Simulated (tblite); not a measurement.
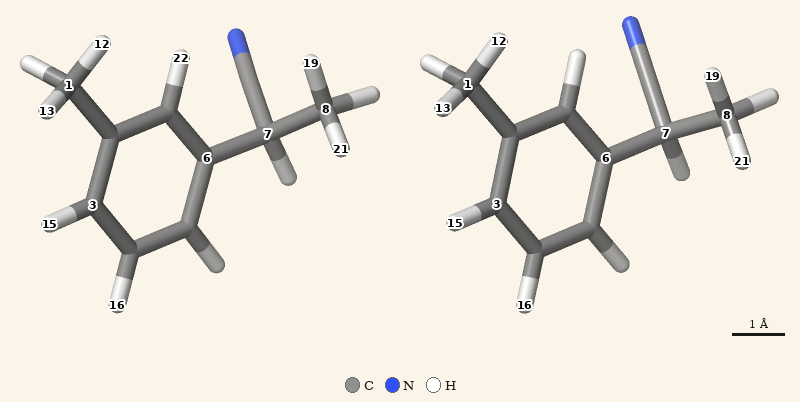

Two geometries of C10H11N, drawn at one scale. One is the start of a relaxation, the other its converged end. A stick model, seen at a tilt.

Theory: GFN2-xTB geometry optimisation, gas phase (tblite 0.8.0). 

Which one is relaxed?

Answer. The right one is the relaxed one. The energy falls by 14.0 kJ/mol in 106 geometry steps. The N atom moves most after the best rigid fit: 0.46 Å. By element the largest moves are N 0.46 Å, H 0.31 Å, C 0.24 Å. Near-neighbour distances that change, for instance: C–C 1.479 → 1.445 Å, C–C 1.411 → 1.383 Å, C–C 1.517 → 1.498 Å, C–N 1.159 → 1.143 Å. Bond angles that change, for instance: C–C–H 106.9° → 109.2°, C–C–H 121.9° → 119.6°, C–C–C 112.3° → 110.0°. Cost: 0.6 s on 2 threads of Intel(R) Xeon(R) 6975P-C, with other jobs on the host.
